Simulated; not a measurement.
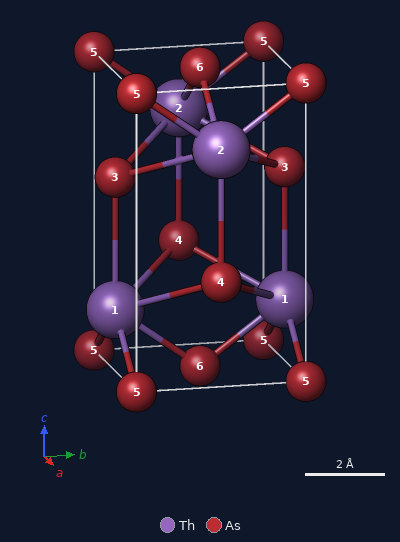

Fig. 1: The structure as given in the input (ball-and-stick view of the cell of the calculation, seen slightly off an axis; atoms are numbered from 1 in the order of the input).

## Single-point calculation, with input and output: ThAs$_{2}$

System: ThAs$_{2}$ (P4/nmm, 6 atoms in the cell).
Method: DFT PBEsol, scalar-relativistic, plane waves, PAW, no spin polarisation.

Figures and captions count atoms from 1; the log counts them from 0 in places.

## Log
```
Engine: dft, aarch64-unknown-linux-gnu
Pseudopotentials: kind: paw
Pseudopotential: Th, paw, valence charge 12, recommended cutoff 420 eV (normal), Th.paw
Pseudopotential: As, paw, valence charge 15, recommended cutoff 420 eV (normal), As.paw
Functional definition: PBEsol
  exchange = pbesol_x
  correlation = pbesol_c
Crystal: 6 atoms, lattice volume = 157.578 Å³
Basis set: ecut = 420 eV, 3083 PW (Γ), exchange–correlation on 60×60×108 points (8 copies of the dense FFT grid, shifted against one another)
Bands: 51, of which v1, the nominal top of the filled ones, is band 42 counted from 1 (41 counted from 0)
Symmetry: 16 space group operations
Space group: P4/nmm (ITA 129), of the structure as read, at distance tolerance 5.4e-5 Å
k-points: 18 of 64
Non-local potential: Th, projectors of the file, l = 0: 3, l = 1: 2, l = 2: 2, l = 3: 3
Non-local potential: As, projectors of the file, l = 0: 2, l = 1: 2, l = 2: 3, l = 3: 1
PAW form: soft (Blöchl's): semilocal exchange-correlation on the pseudo side does not see the compensation charge
PAW frozen core: Th, regenerated for the run's functional, and the local potential with it (the file was generated under x = pbe(κ = 0.804, μ = 0.2195149727645171), c = pbe(β = 0.06672455060314922))
PAW frozen core: As, regenerated for the run's functional, and the local potential with it (the file was generated under x = pbe(κ = 0.804, μ = 0.2195149727645171), c = pbe(β = 0.06672455060314922))
PAW one-centre angular grid: Th, 590 points (default); XC on 64 Gauss nodes
PAW one-centre angular grid: As, 590 points (default); XC on 64 Gauss nodes
Initial density: superposition of atomic densities (neutral atoms: chi_scale 0, normalization atom), corrected by the library's trained network
Initial wavefunctions: pseudopotential atomic-orbital guess
Functional: x = pbesol(κ = 0.804, μ = 0.12345679012345678), c = pbesol(β = 0.046)
SCF iter   1: F=—  HF=-45366.526044 eV  |F-HF|=—  |Δ(HF+E_count)|=         —  Δρ=7.30e-3  dr2=9.52e-2  ethr=1.77e-3  ⟨swp⟩=6.2  Hψ=3389  notcnv=0  defer=5
preconditioner: auto → Kerker (q_TF=auto, 2.457 Å⁻¹)  [metal: Δε(μ)=0.017 eV  Ē_g=10.095 eV  σ=0.050 eV  W_gap=0.19  n_scr=38 (ndim 8)  ℏωp=18.7 eV  f_vac=0.000  D(μ)=10.04/eV (n_scr^D=108)]
SCF iter   2: F=—  HF=-45366.526367 eV  |F-HF|=—  |Δ(HF+E_count)|=   3.23e-4  Δρ=4.11e-3  dr2=3.25e-2  ethr=1.13e-4  ⟨swp⟩=2.2  Hψ=1137  notcnv=0  defer=47
SCF iter   3: F=—  HF=-45366.527934 eV  |F-HF|=—  |Δ(HF+E_count)|=   1.57e-3  Δρ=6.14e-4  dr2=1.63e-3  ethr=3.87e-5  ⟨swp⟩=2.6  Hψ=1336  notcnv=0  defer=47
SCF iter   4: F=—  HF=-45366.527468 eV  |F-HF|=—  |Δ(HF+E_count)|=   4.66e-4  Δρ=3.45e-4  dr2=3.96e-4  ethr=1.94e-6  ⟨swp⟩=2.0  Hψ=1406  notcnv=0  defer=47
SCF iter   5: F=—  HF=-45366.527395 eV  |F-HF|=—  |Δ(HF+E_count)|=   7.36e-5  Δρ=1.07e-4  dr2=1.15e-4  ethr=4.71e-7  ⟨swp⟩=2.0  Hψ=1090  notcnv=0  defer=47
SCF iter   6: F=—  HF=-45366.527380 eV  |F-HF|=—  |Δ(HF+E_count)|=   1.44e-5  Δρ=5.70e-5  dr2=1.23e-5  ethr=1.37e-7  ⟨swp⟩=2.1  Hψ=1006  notcnv=0  defer=47
SCF iter   7: F=—  HF=-45366.527407 eV  |F-HF|=—  |Δ(HF+E_count)|=   2.64e-5  Δρ=2.18e-5  dr2=1.38e-6  ethr=1.47e-8  ⟨swp⟩=2.0  Hψ=1627  notcnv=0  defer=49
SCF iter   8: F=—  HF=-45366.527406 eV  |F-HF|=—  |Δ(HF+E_count)|=   1.12e-6  Δρ=1.05e-5  dr2=4.13e-7  ethr=1.64e-9  ⟨swp⟩=2.0  Hψ=1588  notcnv=0  defer=49
SCF iter   9: F=-45366.527406 eV  HF=-45366.527406 eV  |F-HF|=1.59e-9  |Δ(HF+E_count)|=   5.18e-8  Δρ=3.38e-6  dr2=2.67e-8  ethr=1.19e-10  ⟨swp⟩=11.0  Hψ=4632  notcnv=0
SCF 1 converged in 9 iterations: F = -45366.527406 eV  dr2 = 2.67e-8
  greatest PAW one-centre occupation: 0.999 electrons in one spin orbital (limit 2), on the As atom at site 5 (counted from 0), in its partial waves of l = 2
```

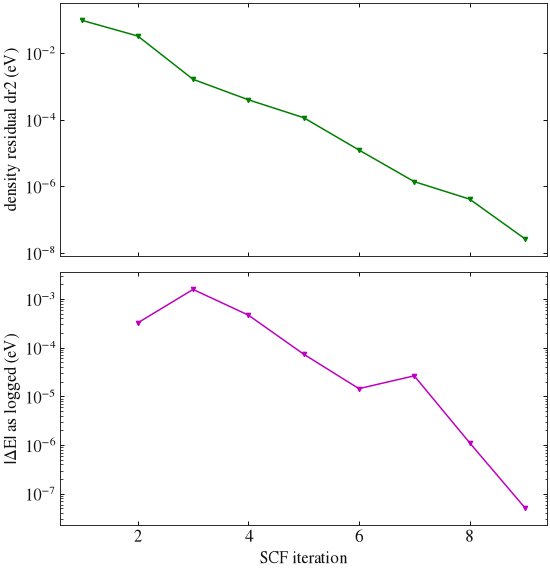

Fig. 2: Convergence of the self-consistent field: density residual dr2 and size of the energy change against the SCF iteration. The residual falls at every step.

```
SCF converged after 9 iterations
Free energy (F): -45366.527406 eV
Harris-Foulkes:  -45366.527406 eV  (|F-HF|=1.59e-9)
Internal energy: -45366.512789 eV  (E = F + TS)
E sigma→0 (E₀):  -45366.520097 eV
Entropy (-TS):   -0.014617 eV (-2.436 meV/atom)
Fermi energy:    11.151232 eV
--- Per-component energies (eV) ---
  E_band       = -939.386589
  E_kinetic    = 868.480288
  E_local      = -8650.201418  (includes V_loc(G=0)·N_el)
  E_nonlocal   = -2351.496563
  E_hartree    = 4518.749720
  E_xc         = -1087.840823
  E_vxc        = -674.065792  (∫ρ·V_xc dr)
  E_paw        = -30919.707662  (= ΣΔE_a)
  E_vpaw       = 830.405130  (= ΣTr[D̂ρ^β])
  E_aug_tail   = 0.000030  (compensation charges beyond the density's cutoff)
  E_ewald      = -7748.636733
  E_core_change = 4.140372  (= ΣΔE_core)
  E_smearing   = -0.014617  (= −TS)
  E_closure    = -0.000000  (closes the sum)
  Σ components = -45366.527406   (vs F -45366.527406, Δ=0.00e0)
--- Forces (eV/Å), atoms counted from 1 ---
  atom   1  Th     0.00000000     0.00000000     3.96097121
  atom   2  Th     0.00000000     0.00000000    -3.96097121
  atom   3  As     0.00000000     0.00000000     0.30235965
  atom   4  As     0.00000000     0.00000000    -0.30235965
  atom   5  As     0.00000000     0.00000000     0.00000000
  atom   6  As     0.00000000     0.00000000    -0.00000000
  max |Σ_I F_I| component: 4.44e-16 eV/Å
--- Stress (GPa, compression-positive) ---
        0.520921       0.000000       0.000000
        0.000000       0.520921       0.000000
        0.000000       0.000000       2.769228
  P = ⅓ Tr σ = 1.2704 GPa (12.704 kbar)
--- Band table (eV; the first three rows and the last of 18) ---
  k-point 0: bands = ["-27.9323", "-27.9232", "-23.8014", "-23.8007", "-23.7931", "-23.7746", "-23.7746", "-23.7678", "-23.7674", "-23.7674", "-23.7511", "-23.7388", "-23.7253", "-23.7249", "-23.7056", "-23.7056", "-23.7048", "-23.7048", "-23.6569", "-23.6562", "-23.6525", "-23.6522", "-6.6326", "-6.0272", "-6.0272", "-5.9880", "-5.8808", "-5.8808", "-0.2789", "1.5842", "1.6962", "2.0420", "7.4825", "7.4825", "7.4908", "8.1531", "9.2606", "10.2396", "10.2396", "10.2744", "10.2744", "12.1975", "12.4110", "12.5992", "12.7628", "12.7628", "13.3916", "13.4482", "13.5963", "13.7441", "13.7441"]
  k-point 1: bands = ["-27.9322", "-27.9233", "-23.8014", "-23.8007", "-23.7931", "-23.7746", "-23.7746", "-23.7678", "-23.7674", "-23.7674", "-23.7511", "-23.7388", "-23.7253", "-23.7249", "-23.7056", "-23.7056", "-23.7048", "-23.7048", "-23.6569", "-23.6562", "-23.6526", "-23.6522", "-6.6209", "-6.0253", "-6.0253", "-6.0069", "-5.8827", "-5.8827", "-0.1550", "1.3928", "1.5844", "2.2144", "7.2331", "7.4940", "7.4940", "8.1403", "9.8074", "9.8304", "9.8304", "10.8317", "10.8317", "12.0822", "12.5043", "12.5043", "12.5604", "12.6022", "13.0563", "13.2855", "13.6052", "13.7912", "13.7912"]
  k-point 2: bands = ["-27.9321", "-27.9235", "-23.8014", "-23.8007", "-23.7931", "-23.7746", "-23.7746", "-23.7678", "-23.7674", "-23.7674", "-23.7511", "-23.7388", "-23.7253", "-23.7249", "-23.7056", "-23.7056", "-23.7049", "-23.7049", "-23.6569", "-23.6562", "-23.6526", "-23.6522", "-6.6085", "-6.0265", "-6.0234", "-6.0234", "-5.8847", "-5.8847", "0.0040", "1.1303", "1.5847", "2.3123", "7.0298", "7.5058", "7.5058", "8.1276", "9.6705", "9.6705", "10.7269", "11.2349", "11.2349", "11.2397", "12.1554", "12.1554", "12.6051", "12.8023", "13.0870", "13.1243", "13.5348", "13.8576", "13.8576"]
  k-point 17: bands = ["-27.9188", "-27.9188", "-23.8003", "-23.8003", "-23.7870", "-23.7870", "-23.7663", "-23.7663", "-23.7661", "-23.7661", "-23.7427", "-23.7427", "-23.7250", "-23.7250", "-23.7058", "-23.7058", "-23.7048", "-23.7048", "-23.6565", "-23.6565", "-23.6520", "-23.6520", "-6.5228", "-6.5228", "-6.1233", "-6.1233", "-6.1143", "-6.1143", "1.5112", "1.5112", "1.7270", "1.7270", "6.5037", "6.5037", "8.8311", "8.8311", "9.9318", "9.9318", "10.4354", "10.4354", "11.1736", "11.1736", "11.4132", "11.4132", "13.4202", "13.4202", "13.5602", "13.5602", "13.6205", "13.6205", "13.9548"]
```

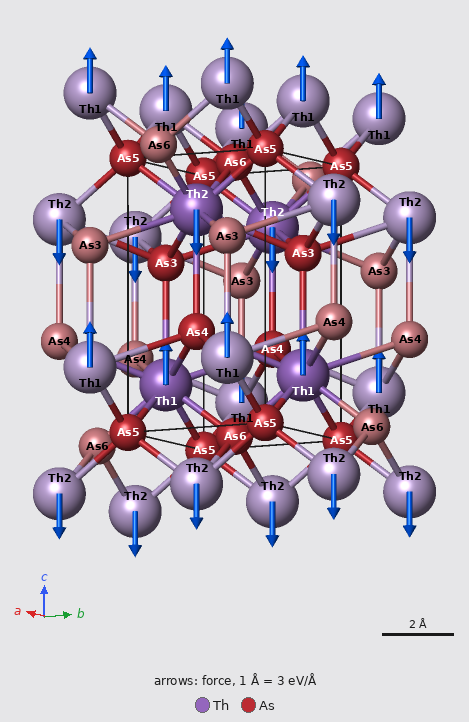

Fig. 3: Forces on the atoms as blue arrows (ball-and-stick view of the cell of the calculation, seen at an oblique angle; neighbours outside the cell are drawn fainter; atoms are numbered from 1 in the order of the input). The largest act on Th1, Th2 (3.96 eV/Å). The geometry is not a stationary point of this energy.

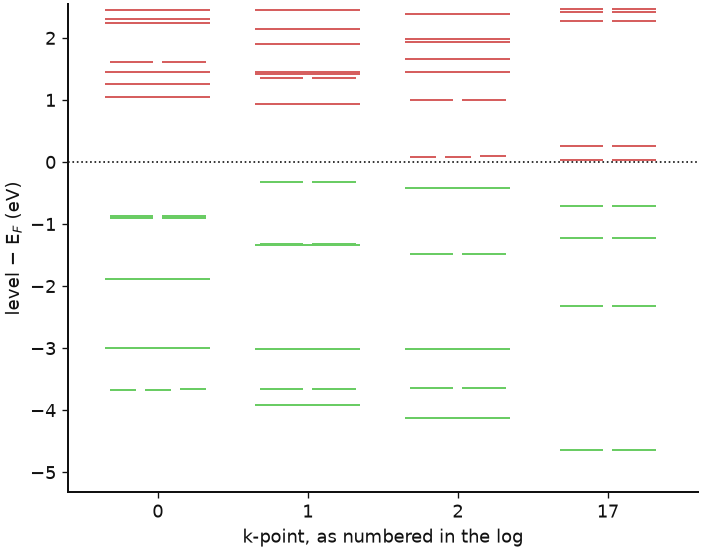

Fig. 4: Kohn–Sham levels near the Fermi level (dotted) at the few k-points that the log prints; levels within 0.02 eV of each other stand side by side. The system is metallic on the full mesh.

The run was set up as follows.

## Input file
```yaml
crystal:
  lattice:
    - [4.4710828338, 0.0, 0.0]
    - [0.0, 4.4710828338, 0.0]
    - [0.0, 0.0, 7.8825951858]
  atoms:
    - { symbol: Th, position: [0.5, 0.0, 0.2058] }
    - { symbol: Th, position: [0.0, 0.5, 0.7942] }
    - { symbol: As, position: [0.5, 0.0, 0.6497] }
    - { symbol: As, position: [0.0, 0.5, 0.3503] }
    - { symbol: As, position: [0.0, 0.0, 0.0] }
    - { symbol: As, position: [0.5, 0.5, 0.0] }
basis:
  ecutwfc: 420
  ecutrho_ratio: 4
kpoints:
  mp_grid: { grid: [4, 4, 4] }
hamiltonian:
  xc: pbesol
scf:
  occupations: { method: gaussian, width: 0.05 }
output:
  forces: true
  stress: true
  eigenvalues: true
```

Run as:
```bash
dft run input.yaml --threads 4 --pin off --max-ram 8192MiB --backend cpu --events-out ev --progress --plain --runs-dir out
```

## Summary

- outcome: converged
- space group (tolerance 0.01 Å): P4/nmm (129)
- electrons treated: 84
- free energy: −45366.5274 eV
- Fermi energy: 11.151 eV
- gap on the k-point mesh: none (metallic)
- pressure: 1.27 GPa
- largest force (length of the vector): 3.961 eV/Å
- hardware: 4 threads of Arm Neoverse V1, 24 GiB of memory available, shared host
- wall time: 3.8 s (CPU time 12 s)
- peak memory: 0.57 GiB

Spin–orbit coupling is left out, which matters for Th.
